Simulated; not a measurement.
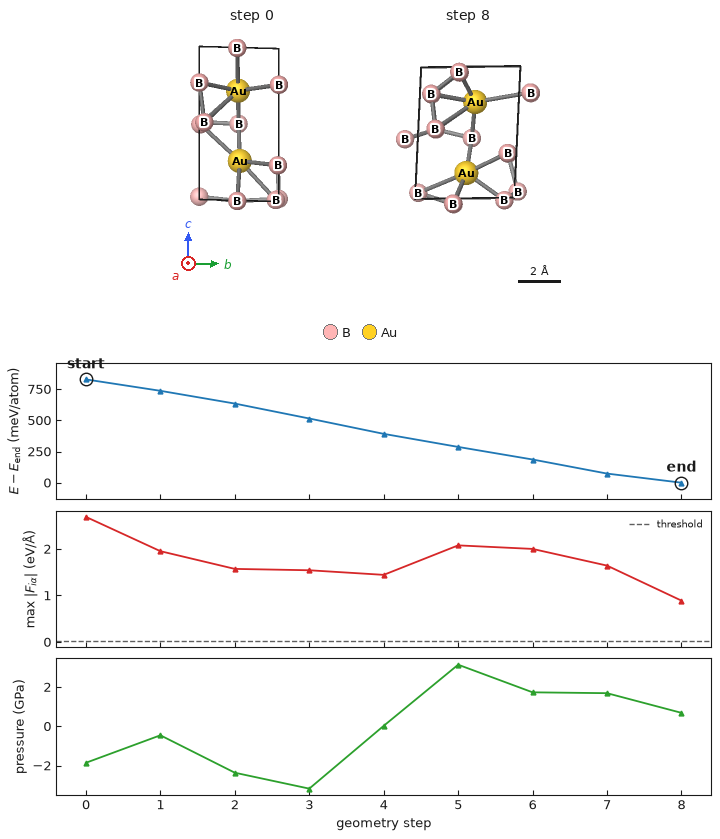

First and last geometry of a relaxation of solid B$_{4}$Au (a generated structure, set up in P1) (coarse preliminary run), with the history of the run. A ball-and-stick model of the cell of the calculation, seen along the a axis.

Computed with DFT PBE, scalar-relativistic, plane waves, PAW. Settings: plane-wave cutoff 420 eV; k-point mesh 6 × 6 × 4; occupations gaussian; smearing width 0.2 eV; no spin polarisation; cell and atoms relaxed; force threshold 0.025 eV/Å; at most 60 steps.

Q: What do the curves and the structures tell?

A: The run was cut off at its time limit before the relaxation converged, so the last structure is only a point on the way. The energy falls by 828 meV per atom in 8 geometry steps. Largest force component: 2.7 eV/Å at the start, 0.89 eV/Å at the end. The pressure goes from −1.86 to 0.68 GPa. The largest move relative to the cell is that of a B atom, 0.91 Å roughly along [−3 −3 −1]. By element the largest moves are B 0.91 Å, Au 0.45 Å. The drawn cell changes as follows: a 3.703 → 3.223 Å (−13.0 %), b 3.789 → 4.730 Å (+24.8 %), c 7.290 → 6.280 Å (−13.9 %), α 91.6° → 86.6°, β 89.9° → 88.8°, γ 90.7° → 91.1°; the volume changes by −6.6 %. Near-neighbour distances that change, for instance: Au–B 2.414 → 3.838 Å, B–B 1.977 → 3.115 Å, B–B 2.678 → 1.721 Å, B–B 2.653 → 1.737 Å. Near contacts open: Au–B (2.57 → 3.39 Å), B–B (1.98 → 3.11 Å). Bond angles that change, for instance: B–B–Au 91.6° → 160.2°, B–B–B 169.8° → 111.4°, B–B–Au 94.9° → 149.9°. The space group stays P1 (No. 1). Cost: 5.5 min on 1 thread of Arm Neoverse V2, on a shared host, peak memory 0.49 GiB.
